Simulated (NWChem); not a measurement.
C$_{2}$H$_{5}$ClSi: energy and gradient calculation (part 1 of 2)

C$_{2}$H$_{5}$ClSi, SMILES CC[Si]Cl, computed with HF/def2-SVP, RHF (NWChem 7.3.0).

The geometry comes from this level: PBE0-D4/def2-TZVP.

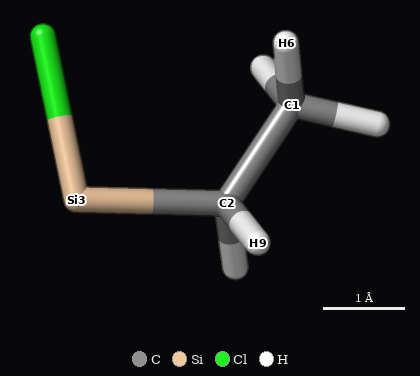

The structure (stick view, seen at a tilt; atoms are numbered from 1 in the order of the input).

## Input
```
start c2h5clsi
title "C2H5ClSi gradient"
memory total 2200 mb

geometry units angstroms noautosym nocenter noautoz
 C      0.398100     0.855400     0.105100
 C     -0.690000    -0.132700    -0.277200
 Si    -0.498700    -2.006500    -0.090400
 Cl     1.433100    -2.152000     0.697200
 H      0.088200     1.886900    -0.081300
 H      1.313900     0.673400    -0.460500
 H      0.656900     0.769200     1.162000
 H     -1.629400     0.076600     0.262300
 H     -0.983700    -0.016800    -1.334300
end

basis spherical bse
 * library def2-SVP
end

scf
 thresh 1e-08
 maxiter 80
end

task scf gradient
```

Hardware: 1 thread of AMD EPYC (Zen 4), 16 GiB of memory available, shared host.

Launch command:
```bash
nwchem c2h5clsi.nw > c2h5clsi.out
```

## Output
```
Northwest Computational Chemistry Package (NWChem) 7.3.0
             --------------------------------------------------------

           Job information
           ---------------

    nwchem branch   = 7.3.0
    use scalapack   = T
    input           = c2h5clsi.nw
    prefix          = c2h5clsi.
    data base       = ./c2h5clsi.db
    status          = startup
    nproc           =        1

           Memory information
           ------------------

    heap     =     72089596 doubles =      550.0 Mbytes
    stack    =     72089601 doubles =      550.0 Mbytes
    global   =    144179200 doubles =     1100.0 Mbytes (distinct from heap & stack)
    total    =    288358397 doubles =     2200.0 Mbytes
    verify   = yes
    hardfail = no

           Directory information
           ---------------------

  0 permanent = .
  0 scratch   = .

                                NWChem Input Module
                                -------------------

                                 C2H5ClSi gradient
                                 -----------------

 Scaling coordinates for geometry "geometry" by  1.889725989
 (inverse scale =  0.529177249)

                             Geometry "geometry" -> ""
                             -------------------------

 Output coordinates in angstroms (scale by  1.889725989 to convert to a.u.)

  No.       Tag          Charge          X              Y              Z
 ---- ---------------- ---------- -------------- -------------- --------------
    1 C                    6.0000     0.39810000     0.85540000     0.10510000
    2 C                    6.0000    -0.69000000    -0.13270000    -0.27720000
    3 Si                  14.0000    -0.49870000    -2.00650000    -0.09040000
    4 Cl                  17.0000     1.43310000    -2.15200000     0.69720000
    5 H                    1.0000     0.08820000     1.88690000    -0.08130000
    6 H                    1.0000     1.31390000     0.67340000    -0.46050000
    7 H                    1.0000     0.65690000     0.76920000     1.16200000
    8 H                    1.0000    -1.62940000     0.07660000     0.26230000
    9 H                    1.0000    -0.98370000    -0.01680000    -1.33430000

      Atomic Mass
      -----------

      C                 12.000000
      Si                27.976930
      Cl                34.968850
      H                  1.007825

 Effective nuclear repulsion energy (a.u.)     194.6757760060

            Nuclear Dipole moment (a.u.)
            ----------------------------
        X                 Y               Z
 ---------------- ---------------- ----------------
    28.4883751682  -107.6189501866    17.2010418385

            XYZ format geometry
            -------------------
     9
 geometry
 C                     0.39810000     0.85540000     0.10510000
 C                    -0.69000000    -0.13270000    -0.27720000
 Si                   -0.49870000    -2.00650000    -0.09040000
 Cl                    1.43310000    -2.15200000     0.69720000
 H                     0.08820000     1.88690000    -0.08130000
 H                     1.31390000     0.67340000    -0.46050000
 H                     0.65690000     0.76920000     1.16200000
 H                    -1.62940000     0.07660000     0.26230000
 H                    -0.98370000    -0.01680000    -1.33430000

 ==============================================================================
                                internuclear distances
 ------------------------------------------------------------------------------
       center one      |      center two      | atomic units |  angstroms
 ------------------------------------------------------------------------------
    2 C                |   1 C                |     2.86993  |     1.51870
    3 Si               |   2 C                |     3.57684  |     1.89278
    4 Cl               |   3 Si               |     3.95189  |     2.09125
    5 H                |   1 C                |     2.06558  |     1.09306
    6 H                |   1 C                |     2.06293  |     1.09166
    7 H                |   1 C                |     2.06270  |     1.09153
    8 H                |   2 C                |     2.08499  |     1.10333
    9 H                |   2 C                |     2.08483  |     1.10325
 ------------------------------------------------------------------------------
                         number of included internuclear distances:          8
 ==============================================================================

 ==============================================================================
                                 internuclear angles
 ------------------------------------------------------------------------------
        center 1       |       center 2       |       center 3       |  degrees
 ------------------------------------------------------------------------------
    2 C                |   1 C                |   5 H                |   111.59
    2 C                |   1 C                |   6 H                |   111.23
    2 C                |   1 C                |   7 H                |   111.24
    5 H                |   1 C                |   6 H                |   107.87
    5 H                |   1 C                |   7 H                |   107.87
    6 H                |   1 C                |   7 H                |   106.83
    1 C                |   2 C                |   3 Si               |   123.15
    1 C                |   2 C                |   8 H                |   111.32
    1 C                |   2 C                |   9 H                |   111.32
    3 Si               |   2 C                |   8 H                |   103.04
    3 Si               |   2 C                |   9 H                |   103.03
    8 H                |   2 C                |   9 H                |   102.82
    2 C                |   3 Si               |   4 Cl               |   101.50
 ------------------------------------------------------------------------------
                            number of included internuclear angles:         13
 ==============================================================================

 Summary of "ao basis" -> "" (spherical)
 ------------------------------------------------------------------------------
       Tag                 Description            Shells   Functions and Types
 ---------------- ------------------------------  ------  ---------------------
 *                          def2-SVP                  on all atoms

                      Basis "ao basis" -> "ao basis" (spherical)
                      -----
  [basis functions not shown]

 Summary of "ao basis" -> "ao basis" (spherical)
 ------------------------------------------------------------------------------
       Tag                 Description            Shells   Functions and Types
 ---------------- ------------------------------  ------  ---------------------
 C                          def2-SVP                 6       14   3s2p1d
 Si                         def2-SVP                 8       18   4s3p1d
 Cl                         def2-SVP                 8       18   4s3p1d
 H                          def2-SVP                 3        5   2s1p

                                 NWChem SCF Module
                                 -----------------

                                 C2H5ClSi gradient

  ao basis        = "ao basis"
  functions       =    89
  atoms           =     9
  closed shells   =    24
  open shells     =     0
  charge          =   0.00
  wavefunction    = RHF
  input vectors   = atomic
  output vectors  = ./c2h5clsi.movecs
  use symmetry    = F
  symmetry adapt  = F

 Summary of "ao basis" -> "ao basis" (spherical)
 ------------------------------------------------------------------------------
       Tag                 Description            Shells   Functions and Types
 ---------------- ------------------------------  ------  ---------------------
 C                          def2-SVP                 6       14   3s2p1d
 Si                         def2-SVP                 8       18   4s3p1d
 Cl                         def2-SVP                 8       18   4s3p1d
 H                          def2-SVP                 3        5   2s1p

 Forming initial guess at       0.0s

      Superposition of Atomic Density Guess
      -------------------------------------

 Sum of atomic energies:        -825.80807963

      Non-variational initial energy
      ------------------------------

 Total energy =    -827.571008
 1-e energy   =   -1525.940709
 2-e energy   =     503.693925
 HOMO         =      -0.220373
 LUMO         =      -0.041604

 Starting SCF solution at       0.2s

 ----------------------------------------------
         Quadratically convergent ROHF

 Convergence threshold     :          1.000E-08
 Maximum no. of iterations :           80
 Final Fock-matrix accuracy:          1.000E-10
 ----------------------------------------------

              iter       energy          gnorm     gmax       time
             ----- ------------------- --------- --------- --------
                 1     -826.7464514000  6.95D-01  1.55D-01      0.6
                 2     -826.7869158404  2.47D-01  4.88D-02      1.1
                 3     -826.7927362993  1.35D-02  2.97D-03      2.1
                 4     -826.7927648303  1.12D-04  3.18D-05      3.9
                 5     -826.7927648327  1.24D-08  3.14D-09      7.0
                 6     -826.7927648327  3.04D-10  1.29D-10      8.3

       Final RHF  results
       ------------------

         Total SCF energy =   -826.792764832685
      One-electron energy =  -1528.657164152860
      Two-electron energy =    507.188623314176
 Nuclear repulsion energy =    194.675776006000

        Time for solution =      8.1s

             Final eigenvalues
             -----------------

              1
    1 -104.7772
    2  -68.7980
    3  -11.2290
    4  -11.2268
    5  -10.5416
    6   -8.0158
    7   -8.0139
    8   -8.0133
    9   -6.1662
   10   -4.2724
   11   -4.2721
   12   -4.2694
   13   -1.0854
   14   -1.0193
   15   -0.8520
   16   -0.6426
   17   -0.6128
   18   -0.5737
   19   -0.5403
   20   -0.5001
   21   -0.4715
   22   -0.4661
   23   -0.4501
   24   -0.3301
   25    0.0354
   26    0.1510
   27    0.1643
   28    0.2265
   29    0.2336
   30    0.2439
   31    0.2733
   32    0.2853
   33    0.3148
   34    0.3826

                       ROHF Final Molecular Orbital Analysis
                       -------------------------------------

 Vector   13  Occ=2.000000D+00  E=-1.085422D+00
              MO Center=  1.2D+00, -2.0D+00,  5.9D-01, r^2= 1.3D+00
   Bfn.  Coefficient  Atom+Function         Bfn.  Coefficient  Atom+Function
  ----- ------------  ---------------      ----- ------------  ---------------
    49      0.661415  4 Cl s                 48     -0.499331  4 Cl s
    50      0.399377  4 Cl s

 Vector   14  Occ=2.000000D+00  E=-1.019313D+00
              MO Center= -1.1D-01,  2.4D-01, -6.4D-02, r^2= 1.9D+00
   Bfn.  Coefficient  Atom+Function         Bfn.  Coefficient  Atom+Function
  ----- ------------  ---------------      ----- ------------  ---------------
    16      0.349457  2 C  s                  2      0.344871  1 C  s
    15     -0.182592  2 C  s                  1     -0.179075  1 C  s
    49     -0.169512  4 Cl s                 17      0.158051  2 C  s

 Vector   15  Occ=2.000000D+00  E=-8.520203D-01
              MO Center= -1.8D-01,  3.1D-01, -9.8D-02, r^2= 2.4D+00
   Bfn.  Coefficient  Atom+Function         Bfn.  Coefficient  Atom+Function
  ----- ------------  ---------------      ----- ------------  ---------------
     2      0.319129  1 C  s                 16     -0.290748  2 C  s
    31     -0.164427  3 Si s                  1     -0.163307  1 C  s
    80     -0.159964  8 H  s                 85     -0.160016  9 H  s
    70      0.156676  6 H  s                 75      0.156736  7 H  s
    65      0.154313  5 H  s
```

Run time: the NWChem run behind this (9 atoms in its input) took 11 s of wall time on one thread of AMD EPYC 9R14 (Zen 4). The machine was shared, so the time is rough.
